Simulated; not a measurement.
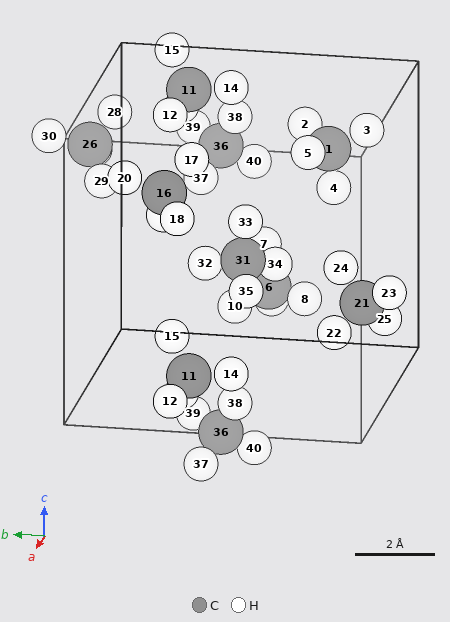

Figure 1. The starting structure (spheres-only view of the cell of the calculation, seen at an oblique angle; atoms are numbered from 1 in the order of the input).

# CH4: molecular dynamics (part 1 of 3)

System: CH4 (disordered cell, 40 atoms in the cell).
Method: DFT PBE-D3(BJ), scalar-relativistic, plane waves, PAW, no spin polarisation.

It belongs to a series of runs on one base structure; here: dynamics from the start. Figures and captions count atoms from 1; the log counts them from 0 in places.

### The input
```yaml
crystal:
  lattice:
    - [7.683475, 0.0, 0.0]
    - [0.0, 7.683475, 0.0]
    - [0.0, 0.0, 7.683475]
  atoms:
    - { symbol: C, position: [0.51971227, 0.20233216, 0.85506734] }
    - { symbol: H, position: [0.59026078, 0.26779887, 0.96012558] }
    - { symbol: H, position: [0.45694092, 0.0853258, 0.90588397] }
    - { symbol: H, position: [0.61155713, 0.1668477, 0.75222283] }
    - { symbol: H, position: [0.42087117, 0.29033897, 0.80287802] }
    - { symbol: C, position: [0.88532119, 0.33275343, 0.48639212] }
    - { symbol: H, position: [0.83569103, 0.35737222, 0.61806137] }
    - { symbol: H, position: [0.81110621, 0.22666147, 0.42675597] }
    - { symbol: H, position: [1.02352239, 0.29683291, 0.49271238] }
    - { symbol: H, position: [0.87054926, 0.44990989, 0.40611049] }
    - { symbol: C, position: [0.38390684, 0.69881428, -0.01580248] }
    - { symbol: H, position: [0.3315755, 0.77167235, -0.12654201] }
    - { symbol: H, position: [0.5260079, 0.69484138, -0.02531511] }
    - { symbol: H, position: [0.33194019, 0.56611747, -0.01772324] }
    - { symbol: H, position: [0.34604208, 0.76282882, 0.10572723] }
    - { symbol: C, position: [0.13542915, 0.82947292, 0.53229658] }
    - { symbol: H, position: [0.09458175, 0.74483906, 0.64001255] }
    - { symbol: H, position: [0.05684008, 0.80119499, 0.41681916] }
    - { symbol: H, position: [0.27343422, 0.80604925, 0.50219272] }
    - { symbol: H, position: [0.11619996, 0.96658377, 0.56925149] }
    - { symbol: C, position: [0.23883485, 0.14296819, 0.22652167] }
    - { symbol: H, position: [0.24517327, 0.23602661, 0.11890073] }
    - { symbol: H, position: [0.11331121, 0.07607891, 0.22454063] }
    - { symbol: H, position: [0.2539826, 0.21221599, 0.35001132] }
    - { symbol: H, position: [0.34396279, 0.04746054, 0.21294774] }
    - { symbol: C, position: [0.87642094, 0.93635739, 0.94170132] }
    - { symbol: H, position: [1.00892675, 0.89374739, 0.97210401] }
    - { symbol: H, position: [0.78440226, 0.87064446, 1.02848882] }
    - { symbol: H, position: [0.84657041, 0.90309203, 0.80636504] }
    - { symbol: H, position: [0.86552972, 1.07672938, 0.95923121] }
    - { symbol: C, position: [0.46476714, 0.50068881, 0.42853466] }
    - { symbol: H, position: [0.555148, 0.61076981, 0.44072738] }
    - { symbol: H, position: [0.36357831, 0.51187273, 0.52789402] }
    - { symbol: H, position: [0.53633269, 0.3785009, 0.44613629] }
    - { symbol: H, position: [0.40437887, 0.50213173, 0.29921247] }
    - { symbol: C, position: [0.9433695, 0.4826757, 0.98917151] }
    - { symbol: H, position: [0.92526781, 0.55323823, 0.86694999] }
    - { symbol: H, position: [0.81605716, 0.45989693, 1.04938823] }
    - { symbol: H, position: [1.02421182, 0.56014836, 1.07713129] }
    - { symbol: H, position: [1.00688608, 0.35796341, 0.96371962] }
basis:
  ecutwfc: 420.0
kpoints:
  mp_grid: { grid: [1, 1, 1] }
hamiltonian:
  xc: pbe
  dispersion: d3bj
scf:
  occupations: { method: fermi_dirac, width: 0.02 }
  lower_state_search: "off"
md:
  timestep: 0.5
  n_steps: 300
  ensemble: nvt_langevin
  temperature: 700.0
  initial_velocities: maxwell_boltzmann
  seed: 704173
  friction: 0.02
```

Hardware: 1 thread of Arm Neoverse V2, 24 GiB of memory available, shared host.

Launch command:
```bash
dft run input.yaml --threads 1 --pin off --max-ram 3072MiB --backend cpu --events-out ev --progress --plain --runs-dir out
```

### Log
```
Warning: md: disabling space-group detection — thermal motion breaks the input geometry's symmetry, so no spatial operation reduces the k-mesh or symmetrises the density; time reversal is kept, so that k and −k are solved as one point where they differ and the mesh holds both, and exact exchange and, on two spinor components, a DFT+U term hold to it where the run has them: on two components no moment then forms, and a state that bears one, which a typed moment (crystal.atoms[].spin; refused beside efield: under a hybrid functional) reaches, can lie lower, under hf by electronvolts; crystal.symmetry.detect: false (a key that needs symmetry detection or time reversal refuses this as the deck is read) with time_reversal: false beside it drops time reversal too
Engine: dft, aarch64-unknown-linux-gnu
Pseudopotentials: kind: paw
Pseudopotential: C, paw, valence charge 4, recommended cutoff 420 eV (normal), C.paw
Pseudopotential: H, paw, valence charge 1, recommended cutoff 420 eV (normal), H.paw
Functional definition: PBE
  parameter kappa = 0.804
  parameter beta = 0.06672455060314922
  exchange = pbe_x(kappa = kappa, mu = beta*pi^2/3)
  correlation = pbe_c(beta = beta)
Crystal: 40 atoms, lattice volume = 453.600 Å³
Basis set: ecut = 420 eV, 8829 PW (Γ), exchange–correlation on 108×108×108 points (8 copies of the dense FFT grid, shifted against one another)
Bands: 72, of which v1, the nominal top of the filled ones, is band 32 counted from 1 (31 counted from 0)
Symmetry: 1 space group operations
k-points: 1
Non-local potential: C, projectors of the file, l = 0: 2, l = 1: 2, l = 2: 1
Non-local potential: H, projectors of the file, l = 0: 2, l = 1: 1
PAW form: soft (Blöchl's): semilocal exchange-correlation on the pseudo side does not see the compensation charge
PAW one-centre angular grid: C, 110 points (default); XC on 64 Gauss nodes
PAW one-centre angular grid: H, 110 points (default); XC on 64 Gauss nodes
Initial density: superposition of atomic densities (neutral atoms: chi_scale 0, normalization atom), corrected by the library's trained network
Initial wavefunctions: pseudopotential atomic-orbital guess
Functional: x = pbe(κ = 0.804, μ = 0.2195149727645171), c = pbe(β = 0.06672455060314922)
SCF iter   1: F=—  HF=-2526.585736 eV  |F-HF|=—  |Δ(HF+E_count)|=         —  Δρ=1.88e-3  dr2=2.18e-2  ethr=1.77e-3  ⟨swp⟩=6.0  Hψ=352  notcnv=0  defer=21
preconditioner: auto → Resta (q_TF=auto, 1.969 Å⁻¹)  ε∞=1.9  [insulator: Δε(μ)=7.320 eV  Ē_g=14.709 eV  σ=0.020 eV  W_gap=1.00  n_scr=56 (ndim 8)  ℏωp=13.9 eV  f_vac=0.226  D(μ)=0.00/eV (n_scr^D=0)  ε∞_Penn≈1.9]
SCF iter   2: F=—  HF=-2526.595998 eV  |F-HF|=—  |Δ(HF+E_count)|=   1.03e-2  Δρ=1.05e-3  dr2=6.33e-3  ethr=3.41e-5  ⟨swp⟩=2.0  Hψ=121  notcnv=0  defer=34
SCF iter   3: F=—  HF=-2526.601076 eV  |F-HF|=—  |Δ(HF+E_count)|=   5.08e-3  Δρ=2.98e-4  dr2=5.62e-4  ethr=9.88e-6  ⟨swp⟩=2.0  Hψ=68  notcnv=0  defer=34
SCF iter   4: F=—  HF=-2526.601068 eV  |F-HF|=—  |Δ(HF+E_count)|=   7.87e-6  Δρ=1.08e-4  dr2=5.83e-5  ethr=8.77e-7  ⟨swp⟩=2.0  Hψ=75  notcnv=0  defer=34
SCF iter   5: F=—  HF=-2526.601067 eV  |F-HF|=—  |Δ(HF+E_count)|=   1.63e-6  Δρ=3.09e-5  dr2=5.64e-6  ethr=9.11e-8  ⟨swp⟩=2.0  Hψ=67  notcnv=0  defer=34
SCF iter   6: F=—  HF=-2526.601058 eV  |F-HF|=—  |Δ(HF+E_count)|=   8.64e-6  Δρ=1.08e-5  dr2=2.92e-7  ethr=8.82e-9  ⟨swp⟩=3.0  Hψ=104  notcnv=0  defer=34
SCF iter   7: F=—  HF=-2526.601058 eV  |F-HF|=—  |Δ(HF+E_count)|=   4.12e-8  Δρ=3.25e-6  dr2=5.55e-8  ethr=6.25e-11  ⟨swp⟩=5.0  Hψ=196  notcnv=0
SCF iter   8: F=-2526.601058 eV  HF=-2526.601058 eV  |F-HF|=4.20e-9  |Δ(HF+E_count)|=   1.68e-8  Δρ=1.57e-6  dr2=6.77e-9  ethr=6.25e-11  ⟨swp⟩=4.0  Hψ=164  notcnv=0
SCF 1 converged in 8 iterations: F = -2526.601058 eV  dr2 = 6.77e-9
  greatest PAW one-centre occupation: 0.659 electrons in one spin orbital (limit 2), on the C atom at site 20 (counted from 0), in its partial waves of l = 0
md step     0: t =     0.00 fs  T =   682.5 K  F+E_penalty+E_count = -2526.60105809 eV  E_kin = 3.528798 eV  (8 SCF iters)
Initial density: handed on by an earlier stage of this run
Initial wavefunctions: those handed on with the density
iter 1 solved again at ethr=1.11e-4 eV; its pass at ethr=3.10e-3 eV (dr2=7.11e-2 eV) is discarded
SCF iter   1: F=—  HF=-2526.509966 eV  |F-HF|=—  |Δ(HF+E_count)|=         —  Δρ=4.94e-3  dr2=7.65e-2  ethr=1.11e-4  ⟨swp⟩=5.0  Hψ=347  notcnv=0
preconditioner: auto → Resta (q_TF=auto, 1.969 Å⁻¹)  ε∞=1.9  [insulator: Δε(μ)=7.270 eV  Ē_g=14.733 eV  σ=0.020 eV  W_gap=1.00  n_scr=56 (ndim 8)  ℏωp=13.9 eV  f_vac=0.237  D(μ)=0.00/eV (n_scr^D=0)  ε∞_Penn≈1.9]
SCF iter   2: F=—  HF=-2526.491043 eV  |F-HF|=—  |Δ(HF+E_count)|=   1.89e-2  Δρ=1.93e-3  dr2=6.47e-3  ethr=1.11e-4  ⟨swp⟩=2.0  Hψ=143  notcnv=0
SCF iter   3: F=—  HF=-2526.490590 eV  |F-HF|=—  |Δ(HF+E_count)|=   4.53e-4  Δρ=6.69e-4  dr2=7.63e-4  ethr=1.01e-5  ⟨swp⟩=2.0  Hψ=104  notcnv=0
SCF iter   4: F=—  HF=-2526.490633 eV  |F-HF|=—  |Δ(HF+E_count)|=   4.28e-5  Δρ=7.33e-5  dr2=1.73e-5  ethr=1.19e-6  ⟨swp⟩=1.0  Hψ=72  notcnv=0
SCF iter   5: F=—  HF=-2526.490660 eV  |F-HF|=—  |Δ(HF+E_count)|=   2.69e-5  Δρ=1.51e-5  dr2=1.48e-6  ethr=2.70e-8  ⟨swp⟩=2.0  Hψ=96  notcnv=0
SCF iter   6: F=—  HF=-2526.490660 eV  |F-HF|=—  |Δ(HF+E_count)|=   2.44e-7  Δρ=7.31e-6  dr2=2.91e-7  ethr=2.31e-9  ⟨swp⟩=2.0  Hψ=100  notcnv=0
SCF iter   7: F=-2526.490660 eV  HF=-2526.490660 eV  |F-HF|=4.04e-9  |Δ(HF+E_count)|=   4.19e-8  Δρ=1.34e-6  dr2=1.00e-8  ethr=6.25e-11  ⟨swp⟩=3.0  Hψ=240  notcnv=0
SCF 2 converged in 7 iterations: F = -2526.490660 eV  dr2 = 1.00e-8
  greatest PAW one-centre occupation: 0.663 electrons in one spin orbital (limit 2), on the C atom at site 10 (counted from 0), in its partial waves of l = 0
md step     1: t =     0.50 fs  T =   669.4 K  F+E_penalty+E_count = -2526.49065971 eV  E_kin = 3.461278 eV  (7 SCF iters)
[... from here on the SCF iterations and repeated set-up lines of each step are left out, up to the last step ...]
SCF 3 converged in 7 iterations: F = -2526.181889 eV  dr2 = 7.08e-9
md step     2: t =     1.00 fs  T =   589.6 K  F+E_penalty+E_count = -2526.18188942 eV  E_kin = 3.048408 eV  (7 SCF iters)
md step     3: t =     1.50 fs  T =   502.7 K  F+E_penalty+E_count = -2525.76023923 eV  E_kin = 2.599341 eV  (7 SCF iters)
md step     4: t =     2.00 fs  T =   419.1 K  F+E_penalty+E_count = -2525.35440420 eV  E_kin = 2.167131 eV  (7 SCF iters)
md step     5: t =     2.50 fs  T =   376.3 K  F+E_penalty+E_count = -2525.10486948 eV  E_kin = 1.945492 eV  (5 SCF iters)
md step     6: t =     3.00 fs  T =   353.2 K  F+E_penalty+E_count = -2525.06443402 eV  E_kin = 1.826351 eV  (6 SCF iters)
md step     7: t =     3.50 fs  T =   376.4 K  F+E_penalty+E_count = -2525.20605507 eV  E_kin = 1.946085 eV  (5 SCF iters)
md step     8: t =     4.00 fs  T =   439.3 K  F+E_penalty+E_count = -2525.43128648 eV  E_kin = 2.271145 eV  (5 SCF iters)
md step     9: t =     4.50 fs  T =   471.8 K  F+E_penalty+E_count = -2525.61876549 eV  E_kin = 2.439382 eV  (5 SCF iters)
md step    10: t =     5.00 fs  T =   508.4 K  F+E_penalty+E_count = -2525.69258346 eV  E_kin = 2.628478 eV  (7 SCF iters)
md step    11: t =     5.50 fs  T =   526.6 K  F+E_penalty+E_count = -2525.61781948 eV  E_kin = 2.722530 eV  (5 SCF iters)
md step    12: t =     6.00 fs  T =   499.3 K  F+E_penalty+E_count = -2525.41075650 eV  E_kin = 2.581603 eV  (5 SCF iters)
md step    13: t =     6.50 fs  T =   445.8 K  F+E_penalty+E_count = -2525.13229415 eV  E_kin = 2.305097 eV  (5 SCF iters)
md step    14: t =     7.00 fs  T =   400.6 K  F+E_penalty+E_count = -2524.85494056 eV  E_kin = 2.071248 eV  (5 SCF iters)
md step    15: t =     7.50 fs  T =   377.7 K  F+E_penalty+E_count = -2524.64259021 eV  E_kin = 1.952707 eV  (6 SCF iters)
md step    16: t =     8.00 fs  T =   353.3 K  F+E_penalty+E_count = -2524.56272090 eV  E_kin = 1.826684 eV  (5 SCF iters)
md step    17: t =     8.50 fs  T =   361.1 K  F+E_penalty+E_count = -2524.65547127 eV  E_kin = 1.867129 eV  (5 SCF iters)
md step    18: t =     9.00 fs  T =   412.3 K  F+E_penalty+E_count = -2524.89761388 eV  E_kin = 2.131683 eV  (6 SCF iters)
md step    19: t =     9.50 fs  T =   478.4 K  F+E_penalty+E_count = -2525.22881670 eV  E_kin = 2.473378 eV  (5 SCF iters)
md step    20: t =    10.00 fs  T =   596.4 K  F+E_penalty+E_count = -2525.58085693 eV  E_kin = 3.083751 eV  (7 SCF iters)
md step    21: t =    10.50 fs  T =   646.1 K  F+E_penalty+E_count = -2525.87530030 eV  E_kin = 3.340740 eV  (5 SCF iters)
md step    22: t =    11.00 fs  T =   694.9 K  F+E_penalty+E_count = -2526.03474406 eV  E_kin = 3.592793 eV  (5 SCF iters)
md step    23: t =    11.50 fs  T =   690.6 K  F+E_penalty+E_count = -2526.01709485 eV  E_kin = 3.570907 eV  (5 SCF iters)
md step    24: t =    12.00 fs  T =   685.0 K  F+E_penalty+E_count = -2525.82111444 eV  E_kin = 3.541889 eV  (5 SCF iters)
md step    25: t =    12.50 fs  T =   613.5 K  F+E_penalty+E_count = -2525.49023155 eV  E_kin = 3.172058 eV  (5 SCF iters)
md step    26: t =    13.00 fs  T =   559.1 K  F+E_penalty+E_count = -2525.12017913 eV  E_kin = 2.890738 eV  (5 SCF iters)
md step    27: t =    13.50 fs  T =   508.0 K  F+E_penalty+E_count = -2524.82402480 eV  E_kin = 2.626394 eV  (5 SCF iters)
md step    28: t =    14.00 fs  T =   465.7 K  F+E_penalty+E_count = -2524.72218456 eV  E_kin = 2.408053 eV  (5 SCF iters)
md step    29: t =    14.50 fs  T =   496.6 K  F+E_penalty+E_count = -2524.87196701 eV  E_kin = 2.567813 eV  (5 SCF iters)
md step    30: t =    15.00 fs  T =   552.4 K  F+E_penalty+E_count = -2525.17292415 eV  E_kin = 2.855946 eV  (7 SCF iters)
md step    31: t =    15.50 fs  T =   610.7 K  F+E_penalty+E_count = -2525.45749672 eV  E_kin = 3.157656 eV  (6 SCF iters)
md step    32: t =    16.00 fs  T =   645.5 K  F+E_penalty+E_count = -2525.60192813 eV  E_kin = 3.337403 eV  (5 SCF iters)
md step    33: t =    16.50 fs  T =   655.0 K  F+E_penalty+E_count = -2525.56141229 eV  E_kin = 3.386620 eV  (6 SCF iters)
md step    34: t =    17.00 fs  T =   588.3 K  F+E_penalty+E_count = -2525.35542775 eV  E_kin = 3.041643 eV  (5 SCF iters)
md step    35: t =    17.50 fs  T =   529.1 K  F+E_penalty+E_count = -2525.06114813 eV  E_kin = 2.735721 eV  (5 SCF iters)
md step    36: t =    18.00 fs  T =   486.9 K  F+E_penalty+E_count = -2524.76975319 eV  E_kin = 2.517630 eV  (5 SCF iters)
md step    37: t =    18.50 fs  T =   465.6 K  F+E_penalty+E_count = -2524.55420885 eV  E_kin = 2.407110 eV  (5 SCF iters)
md step    38: t =    19.00 fs  T =   428.2 K  F+E_penalty+E_count = -2524.46635620 eV  E_kin = 2.214137 eV  (5 SCF iters)
md step    39: t =    19.50 fs  T =   444.7 K  F+E_penalty+E_count = -2524.53413838 eV  E_kin = 2.299081 eV  (5 SCF iters)
md step    40: t =    20.00 fs  T =   485.1 K  F+E_penalty+E_count = -2524.74292671 eV  E_kin = 2.508310 eV  (7 SCF iters)
md step    41: t =    20.50 fs  T =   567.3 K  F+E_penalty+E_count = -2525.03419790 eV  E_kin = 2.933300 eV  (6 SCF iters)
md step    42: t =    21.00 fs  T =   620.2 K  F+E_penalty+E_count = -2525.32739933 eV  E_kin = 3.206599 eV  (5 SCF iters)
md step    43: t =    21.50 fs  T =   678.3 K  F+E_penalty+E_count = -2525.56032467 eV  E_kin = 3.506910 eV  (5 SCF iters)
md step    44: t =    22.00 fs  T =   707.0 K  F+E_penalty+E_count = -2525.68628913 eV  E_kin = 3.655617 eV  (5 SCF iters)
md step    45: t =    22.50 fs  T =   705.4 K  F+E_penalty+E_count = -2525.67641771 eV  E_kin = 3.647233 eV  (5 SCF iters)
md step    46: t =    23.00 fs  T =   688.1 K  F+E_penalty+E_count = -2525.53213702 eV  E_kin = 3.557909 eV  (5 SCF iters)
md step    47: t =    23.50 fs  T =   629.5 K  F+E_penalty+E_count = -2525.28996854 eV  E_kin = 3.254573 eV  (5 SCF iters)
md step    48: t =    24.00 fs  T =   586.2 K  F+E_penalty+E_count = -2525.02048156 eV  E_kin = 3.030719 eV  (5 SCF iters)
md step    49: t =    24.50 fs  T =   562.8 K  F+E_penalty+E_count = -2524.81758085 eV  E_kin = 2.909739 eV  (5 SCF iters)
md step    50: t =    25.00 fs  T =   545.0 K  F+E_penalty+E_count = -2524.75530043 eV  E_kin = 2.817699 eV  (7 SCF iters)
md step    51: t =    25.50 fs  T =   585.2 K  F+E_penalty+E_count = -2524.82600063 eV  E_kin = 3.025558 eV  (5 SCF iters)
md step    52: t =    26.00 fs  T =   643.3 K  F+E_penalty+E_count = -2524.96198451 eV  E_kin = 3.326276 eV  (5 SCF iters)
md step    53: t =    26.50 fs  T =   652.9 K  F+E_penalty+E_count = -2525.08853260 eV  E_kin = 3.375965 eV  (5 SCF iters)
md step    54: t =    27.00 fs  T =   680.1 K  F+E_penalty+E_count = -2525.15058995 eV  E_kin = 3.516592 eV  (5 SCF iters)
md step    55: t =    27.50 fs  T =   685.4 K  F+E_penalty+E_count = -2525.13429814 eV  E_kin = 3.543680 eV  (5 SCF iters)
md step    56: t =    28.00 fs  T =   666.5 K  F+E_penalty+E_count = -2525.04356721 eV  E_kin = 3.446019 eV  (5 SCF iters)
md step    57: t =    28.50 fs  T =   635.2 K  F+E_penalty+E_count = -2524.90466656 eV  E_kin = 3.284405 eV  (5 SCF iters)
md step    58: t =    29.00 fs  T =   624.1 K  F+E_penalty+E_count = -2524.75972612 eV  E_kin = 3.227102 eV  (5 SCF iters)
md step    59: t =    29.50 fs  T =   594.4 K  F+E_penalty+E_count = -2524.65198552 eV  E_kin = 3.073070 eV  (5 SCF iters)
md step    60: t =    30.00 fs  T =   593.0 K  F+E_penalty+E_count = -2524.61236742 eV  E_kin = 3.066186 eV  (7 SCF iters)
md step    61: t =    30.50 fs  T =   593.0 K  F+E_penalty+E_count = -2524.64858669 eV  E_kin = 3.065822 eV  (5 SCF iters)
md step    62: t =    31.00 fs  T =   629.4 K  F+E_penalty+E_count = -2524.76829863 eV  E_kin = 3.254125 eV  (5 SCF iters)
md step    63: t =    31.50 fs  T =   677.6 K  F+E_penalty+E_count = -2524.94058912 eV  E_kin = 3.503349 eV  (6 SCF iters)
md step    64: t =    32.00 fs  T =   705.6 K  F+E_penalty+E_count = -2525.10036152 eV  E_kin = 3.648119 eV  (6 SCF iters)
md step    65: t =    32.50 fs  T =   731.6 K  F+E_penalty+E_count = -2525.21680319 eV  E_kin = 3.782772 eV  (5 SCF iters)
automatic band count: iteration 1 solves 37 bands in place of 72: the levels show a gap, and the empty bands left out lie too high to hold charge; the band table lists the bands solved (type scf.n_extra_bands for more)
preconditioner: auto → Resta (q_TF=auto, 1.969 Å⁻¹)  ε∞=2.5  [insulator: Δε(μ)=6.760 eV  Ē_g=11.537 eV  σ=0.020 eV  W_gap=1.00  n_scr=56 (ndim 8)  ℏωp=13.9 eV  f_vac=0.240  D(μ)=0.00/eV (n_scr^D=0)  ε∞_Penn≈2.5]
md step    66: t =    33.00 fs  T =   746.7 K  F+E_penalty+E_count = -2525.27543900 eV  E_kin = 3.860902 eV  (5 SCF iters)
```

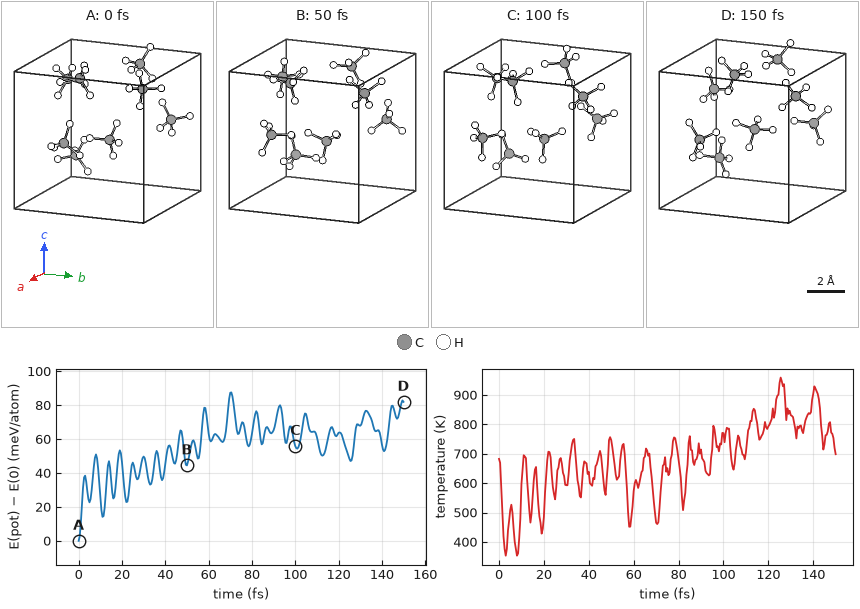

Figure 2. Frames of the molecular dynamics (ball-and-stick, simulation cell, seen slightly off an axis) above the curves, on which the letters mark them. The trajectory kept here has 301 frames over 150 fs. The temperature starts at 682 K, ranges from 353 to 959 K and averages 761 K over the second half. The potential energy ends 82.0 meV/atom above its first value. With the common drift removed, the root-mean-square displacement is 1.56 Å, and H10 has moved furthest (2.63 Å).

Run time: the PBE-D3(BJ) dynamics run behind this (40 atoms in its input) took 8.4 min of wall time on one thread of Arm Neoverse V2. The machine was shared with other jobs. The program was a development build.
